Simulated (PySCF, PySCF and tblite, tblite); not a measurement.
# C₂H₈B₂OSi: a path driven as rotation about a bond, and NMR exchange

Aim: the barrier and rate of rotation about a bond in C₂H₈B₂OSi (`BOBC(=C)[SiH3]`), and what it does to NMR lines.

Computed with tblite 0.8.0 (tight binding) and PySCF 2.14.0 (DFT, with response routines of our own); each step states its level. Atoms count from 0 throughout.

## 1. The starting structure

14 atoms, charge 0, multiplicity 1; geometry from: force field or distance geometry start.

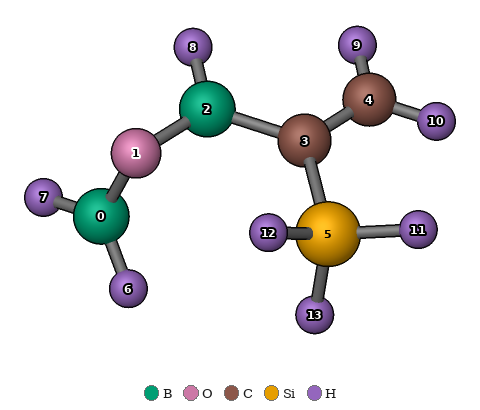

The starting geometry (boron teal, oxygen pink, carbon brown, silicon amber, hydrogen purple), atoms numbered.

## 2. GFN2-xTB relaxation, start minimum

Job settings and geometry (Å):

```
{"job": {"xc": "GFN2-xTB", "basis": "xTB", "kind": "relax"}, "charge": 0, "multiplicity": 1}
B      2.006800     1.515100     0.366400
O      1.031800     0.996600     1.328100
B      0.782900    -0.393100     0.930100
C     -0.476000    -0.742700     0.027500
C     -0.698700    -2.017000    -0.329700
Si    -1.606900     0.596000    -0.556800
H      1.616800     2.084300    -0.603200
H      3.164600     1.443700     0.583600
H      1.471100    -1.259100     1.340900
H     -0.043900    -2.821100    -0.015800
H     -1.547300    -2.271500    -0.969300
H     -2.926800     0.034900    -0.877000
H     -1.756300     1.613600     0.508800
H     -1.018900     1.219800    -1.755800
```

On the command line:

```
$ OMP_NUM_THREADS=1 python ens_run.py task.json out
```

This one command runs the whole study; its stages follow in the order run.

Log:

```text
step      E/eV     max force
  0    -452.10271    4.076
  1    -452.43754    2.711
  2    -452.58749    1.942
  3    -452.64122    0.904
  4    -452.68751    0.611
  5    -452.71101    0.486
  6    -452.74179    0.517
  7    -452.77917    0.492
  8    -452.81928    0.568
  9    -452.85556    0.706
 10    -452.88784    0.724
 11    -452.92754    0.554
 12    -452.95949    0.429
 13    -452.98129    0.362
 14    -453.00298    0.384
 15    -453.02167    0.354
 16    -453.03454    0.306
 17    -453.04583    0.315
 18    -453.06111    0.514
 19    -453.08330    0.479
 20    -453.10499    0.369
 21    -453.11807    0.319
 22    -453.13370    0.368
 23    -453.15118    0.469
 24    -453.17172    0.425
 25    -453.19058    0.343
 26    -453.20604    0.313
 27    -453.22050    0.281
 28    -453.23606    0.310
 29    -453.24534    0.361
 30    -453.25429    0.216
 31    -453.25971    0.162
 32    -453.26692    0.148
 33    -453.27150    0.163
 34    -453.27731    0.144
 35    -453.27993    0.095
 36    -453.28174    0.099
 37    -453.28314    0.111
 38    -453.28496    0.105
 39    -453.28732    0.134
 40    -453.29004    0.147
 41    -453.29284    0.137
 42    -453.29600    0.130
 43    -453.30000    0.163
 44    -453.30518    0.184
 45    -453.31107    0.222
 46    -453.31845    0.265
 47    -453.32961    0.304
 48    -453.35085    0.505
 49    -453.37874    0.543
 50    -453.39488    0.771
 51    -453.45086    0.516
 52    -453.49336    0.590
 53    -453.52451    0.761
 54    -453.56170    0.790
 55    -453.59617    0.567
 56    -453.61183    0.619
 57    -453.64347    0.589
 58    -453.66501    0.284
 59    -453.67970    0.161
 60    -453.68594    0.212
 61    -453.69113    0.204
 62    -453.69605    0.196
 63    -453.70227    0.227
 64    -453.70836    0.186
 65    -453.71291    0.188
 66    -453.71580    0.215
 67    -453.71796    0.142
 68    -453.72022    0.094
 69    -453.72164    0.080
 70    -453.72263    0.081
 71    -453.72369    0.092
 72    -453.72531    0.116
 73    -453.72750    0.110
 74    -453.72970    0.105
 75    -453.73124    0.075
 76    -453.73220    0.077
 77    -453.73307    0.074
 78    -453.73415    0.079
 79    -453.73545    0.081
 80    -453.73674    0.107
 81    -453.73780    0.103
 82    -453.73868    0.082
 83    -453.73955    0.082
 84    -453.74049    0.080
 85    -453.74141    0.072
 86    -453.74222    0.091
 87    -453.74305    0.088
 88    -453.74405    0.068
 89    -453.74527    0.114
 90    -453.74647    0.069
 91    -453.74725    0.079
 92    -453.74767    0.048
 93    -453.74795    0.044
 94    -453.74826    0.043
 95    -453.74862    0.048
 96    -453.74901    0.048
 97    -453.74939    0.045
 98    -453.74978    0.041
 99    -453.75020    0.048
100    -453.75063    0.057
101    -453.75094    0.039
102    -453.75107    0.032
103    -453.75113    0.023
104    -453.75119    0.021
105    -453.75127    0.026
106    -453.75137    0.033
107    -453.75149    0.028
108    -453.75163    0.031
109    -453.75180    0.031
110    -453.75200    0.051
111    -453.75223    0.061
112    -453.75250    0.049
113    -453.75276    0.037
114    -453.75300    0.041
115    -453.75324    0.054
116    -453.75354    0.062
117    -453.75399    0.062
118    -453.75458    0.059
119    -453.75517    0.055
120    -453.75557    0.060
121    -453.75581    0.052
122    -453.75601    0.040
123    -453.75622    0.034
124    -453.75651    0.051
125    -453.75689    0.080
126    -453.75732    0.081
127    -453.75775    0.074
128    -453.75817    0.051
129    -453.75855    0.063
130    -453.75902    0.109
131    -453.75955    0.079
132    -453.76013    0.079
133    -453.76060    0.054
134    -453.76104    0.055
135    -453.76153    0.061
136    -453.76208    0.062
137    -453.76256    0.068
138    -453.76290    0.068
139    -453.76320    0.043
140    -453.76356    0.045
141    -453.76396    0.045
142    -453.76434    0.067
143    -453.76478    0.082
144    -453.76522    0.069
145    -453.76562    0.071
146    -453.76588    0.052
147    -453.76601    0.033
148    -453.76611    0.021
149    -453.76617    0.017
150    -453.76622    0.017
151    -453.76626    0.016
152    -453.76631    0.014
153    -453.76635    0.015
154    -453.76638    0.015
155    -453.76641    0.012
156    -453.76643    0.010
157    -453.76645    0.009
158    -453.76647    0.010
159    -453.76648    0.012
160    -453.76650    0.012
161    -453.76652    0.012
162    -453.76654    0.015
163    -453.76656    0.017
164    -453.76659    0.019
165    -453.76661    0.020
166    -453.76664    0.016
167    -453.76667    0.014
168    -453.76670    0.014
169    -453.76674    0.017
170    -453.76677    0.019
171    -453.76680    0.013
172    -453.76683    0.012
173    -453.76685    0.017
174    -453.76690    0.023
175    -453.76697    0.029
176    -453.76708    0.040
177    -453.76725    0.044
178    -453.76747    0.041
179    -453.76773    0.059
180    -453.76805    0.072
181    -453.76842    0.062
182    -453.76867    0.060
183    -453.76865    0.133
184    -453.76918    0.062
185    -453.76870    0.098
186    -453.76966    0.042
187    -453.76987    0.049
188    -453.77026    0.056
189    -453.77043    0.036
190    -453.77059    0.038
191    -453.77087    0.058
192    -453.77103    0.049
193    -453.77116    0.030
194    -453.77124    0.029
195    -453.77130    0.023
196    -453.77138    0.014
197    -453.77146    0.011
198    -453.77149    0.014
199    -453.77150    0.009
200    -453.77150    0.005
201    -453.77151    0.007
202    -453.77152    0.009
203    -453.77152    0.006
204    -453.77153    0.005
205    -453.77153    0.005
206    -453.77153    0.005
207    -453.77154    0.003
```

The energy fell by 1.669 eV, and the atoms moved 0.81 Å (root mean square).

## 3. Relaxed scan, rotation

Job settings and geometry (Å):

```
{"job": {"xc": "GFN2-xTB", "basis": "xTB", "coordinate": [["t", [1, 2, 3, 4], 0.25], ["t", [1, 2, 3, 5], 0.25], ["t", [8, 2, 3, 4], 0.25], ["t", [8, 2, 3, 5], 0.25]], "kind": "drive"}, "charge": 0, "multiplicity": 1}
B      1.948045     1.795695     0.444887
O      1.472378     0.595337     0.538139
B      0.958771    -0.599487     0.611958
C     -0.469044    -0.886711     0.010793
C     -1.006206    -2.106166     0.076410
Si    -1.403562     0.538738    -0.806384
H      1.742583     2.573531     1.309790
H      2.598125     2.094978    -0.494883
H      1.583448    -1.456567     1.135561
H     -0.488863    -2.934943     0.539183
H     -1.982538    -2.336067    -0.326078
H     -2.695481     0.042185    -1.291947
H     -1.629311     1.613900     0.166488
H     -0.629023     1.065104    -1.936084
```

Log:

```text
point  coordinate     E/eV
  0    104.800     -453.76707
  1    119.800     -453.75769
  2    134.700     -453.74628
  3    149.800     -453.73762
  4    164.800     -453.73026
  5    179.800     -453.72544
  6    194.900     -453.72342
  7    209.900     -453.72554
  8    224.900     -453.73056
  9    239.900     -453.73531
 10    254.900     -453.73782
 11    269.800     -453.73848
```

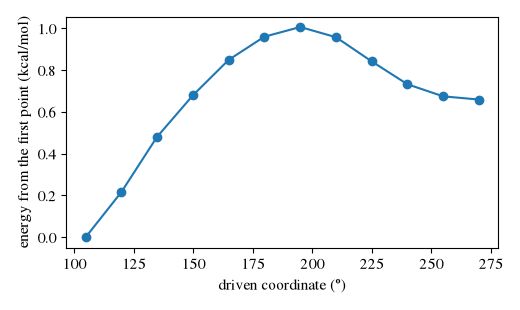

Energy along the scan.

## 4. Nudged elastic band, leg 1

Changed since step 3:

```diff
@@ -1,2 +1,2 @@
-{"job": {"xc": "GFN2-xTB", "basis": "xTB", "coordinate": [["t", [1, 2, 3, 4], 0.25], ["t", [1, 2, 3, 5], 0.25], ["t", [8, 2, 3, 4], 0.25], ["t", [8, 2, 3, 5], 0.25]], "kind": "drive"}, "charge": 0, "multiplicity": 1}
+{"job": {"xc": "GFN2-xTB", "basis": "xTB", "kind": "neb"}, "charge": 0, "multiplicity": 1}
 B      1.948045     1.795695     0.444887
```

Log:

```text
image   E - E0 / eV
  0       0.0000
  1       0.0216
  2       0.0411
  3       0.0505
  4       0.0460
  5       0.0359
  6       0.0326
```

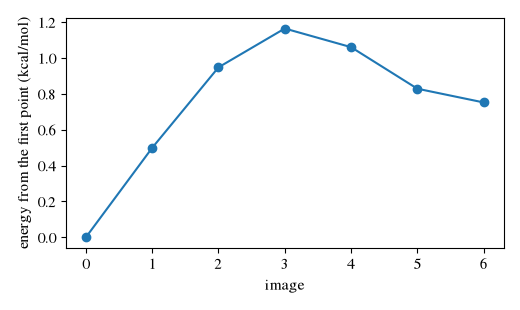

Energy along the band.

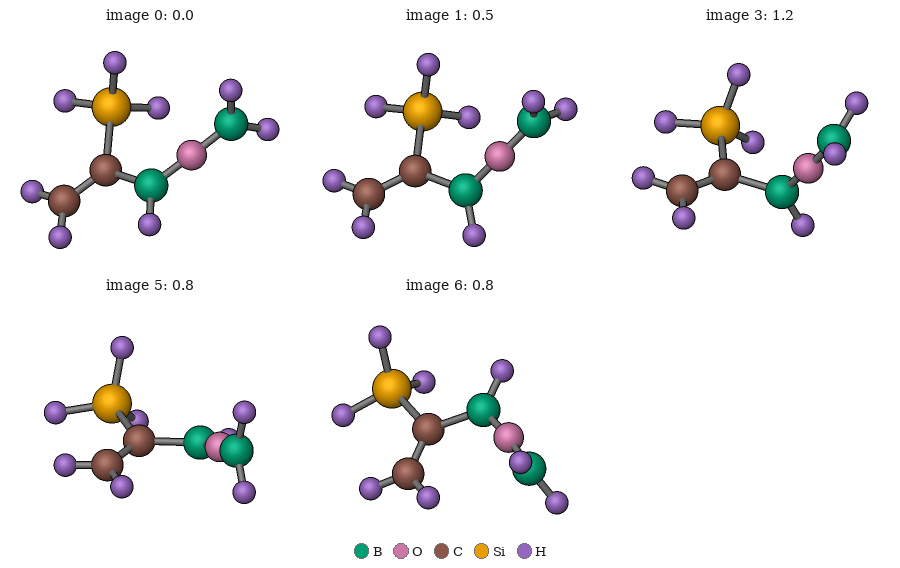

Images along the band, with energies in kcal/mol.

## 5. Saddle search, leg 1

Job settings and geometry (Å):

```
{"job": {"xc": "GFN2-xTB", "basis": "xTB", "kind": "saddle"}, "charge": 0, "multiplicity": 1}
B      1.966005     1.556876     1.304357
O      1.561049     0.547534     0.600365
B      1.083613    -0.392140    -0.161412
C     -0.451075    -0.739015    -0.143815
C     -1.032853    -1.561423     0.722468
Si    -1.471432     0.163853    -1.454488
H      2.396847     1.382660     2.389675
H      1.905804     2.641415     0.838531
H      1.808421    -0.943297    -0.917229
H     -0.476558    -2.071384     1.496246
H     -2.091280    -1.777519     0.698616
H     -2.793340    -0.462859    -1.548233
H     -1.600702     1.574663    -1.067966
H     -0.804499     0.080633    -2.757114
```

Log:

```text
step      E/eV     max force
  0    -453.72106   0.0412
  1    -453.72485   0.0558
  2    -453.72521   0.0843
  3    -453.72534   0.0517
  4    -453.72585   0.0256
  5    -453.72548   0.0871
  6    -453.72597   0.0158
  7    -453.72600   0.0293
  8    -453.72590   0.0155
  9    -453.72554   0.0759
 10    -453.72593   0.0121
 11    -453.72590   0.0057
 12    -453.72581   0.0117
 13    -453.72582   0.0099
 14    -453.72583   0.0010
lowest wavenumbers (cm-1): -23.3 71.0 106.5 170.3 197.7 253.8
```

Point group C1; 1 imaginary mode, 23i cm⁻¹, carried by B0, Si5, C4, B2. Steps downhill from it reached both ends.

At the saddle the angle B0–O1–B2 (178°) is nearly straight.

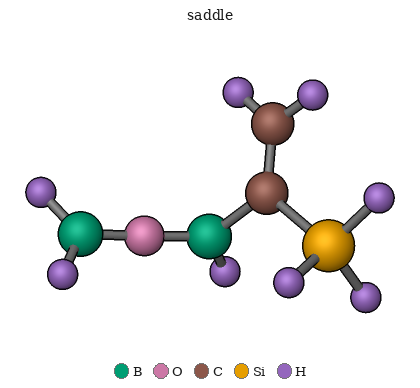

The saddle point.

## 6. Shieldings, start: PBE0/pcSseg-1

Job settings and geometry (Å):

```
{"job": {"kind": "nmr", "xc": "PBE0", "basis": "pcSseg-1", "pop": false}, "charge": 0, "multiplicity": 1}
B      1.948045     1.795695     0.444887
O      1.472378     0.595337     0.538139
B      0.958771    -0.599487     0.611958
C     -0.469044    -0.886711     0.010793
C     -1.006206    -2.106166     0.076410
Si    -1.403562     0.538738    -0.806384
H      1.742583     2.573531     1.309790
H      2.598125     2.094978    -0.494883
H      1.583448    -1.456567     1.135561
H     -0.488863    -2.934943     0.539183
H     -1.982538    -2.336067    -0.326078
H     -2.695481     0.042185    -1.291947
H     -1.629311     1.613900     0.166488
H     -0.629023     1.065104    -1.936084
```

Log:

```text
coarse grid: 12016 points
cycle   1  E = -494.9488871977  dE =  5.311e-01  |g| = 6.007e-01  |ddm| = 3.200e+00
cycle   2  E = -494.8427055687  dE =  1.062e-01  |g| = 9.583e-01  |ddm| = 9.562e-01
cycle   3  E = -495.0168741323  dE = -1.742e-01  |g| = 1.033e-01  |ddm| = 6.496e-01
cycle   4  E = -495.0189123528  dE = -2.038e-03  |g| = 4.053e-02  |ddm| = 1.112e-01
cycle   5  E = -495.0193476959  dE = -4.353e-04  |g| = 9.645e-03  |ddm| = 4.200e-02
cycle   6  E = -495.0193685034  dE = -2.081e-05  |g| = 4.238e-03  |ddm| = 1.011e-02
cycle   7  E = -495.0193730005  dE = -4.497e-06  |g| = 6.455e-04  |ddm| = 3.723e-03
final grid: 110944 points
cycle   8  E = -495.0648557470  dE = -3.360e-05  |g| = 1.059e-02  |ddm| = 2.317e-02
cycle   9  E = -495.0648270471  dE =  2.870e-05  |g| = 1.664e-02  |ddm| = 1.566e-02
cycle  10  E = -495.0648777641  dE = -5.072e-05  |g| = 1.118e-03  |ddm| = 9.705e-03
cycle  11  E = -495.0648780821  dE = -3.181e-07  |g| = 3.128e-04  |ddm| = 1.400e-03
cycle  12  E = -495.0648781026  dE = -2.048e-08  |g| = 1.106e-04  |ddm| = 3.147e-04
cycle  13  E = -495.0648781048  dE = -2.233e-09  |g| = 5.500e-05  |ddm| = 1.000e-04
cycle  14  E = -495.0648781057  dE = -8.233e-10  |g| = 7.539e-06  |ddm| = 5.351e-05
converged SCF energy = -495.0648781057

GIAO shielding tensors (ppm)
atom      isotropic    diamagn.    paramagn.     s11        s22        s33       span
  0 B       59.881     195.638    -135.758     12.088     55.686    111.867     99.779
  1 O       17.496     389.511    -372.015   -122.520     54.062    120.946    243.466
  2 B       63.879     195.912    -132.033     34.455     59.918     97.264     62.809
  3 C       34.576     265.414    -230.838    -66.452    -15.407    185.587    252.039
  4 C       21.564     251.892    -230.328   -108.378     18.490    154.579    262.957
  5 Si     419.924     881.779    -461.855    369.512    424.502    465.757     96.246
  6 H       26.132      30.105      -3.973     25.564     25.976     26.857      1.292
  7 H       26.131      30.101      -3.970     25.563     25.977     26.853      1.291
  8 H       26.268      29.948      -3.680     24.816     25.936     28.053      3.237
  9 H       24.439      30.366      -5.927     20.708     24.750     27.859      7.151
 10 H       24.312      30.378      -6.066     20.401     24.039     28.497      8.095
 11 H       27.750      30.238      -2.489     24.773     26.346     32.131      7.358
 12 H       27.381      30.402      -3.022     24.256     26.241     31.645      7.389
 13 H       27.381      30.411      -3.030     24.245     26.259     31.639      7.394
```

It took 13 s on 1 thread of Intel Xeon Platinum 8488C, shared host; peak memory 0.72 GiB.

Key values: HOMO -8.14 eV, LUMO -1.47 eV; dipole 0.97 D.

[end of part 1 of 2]
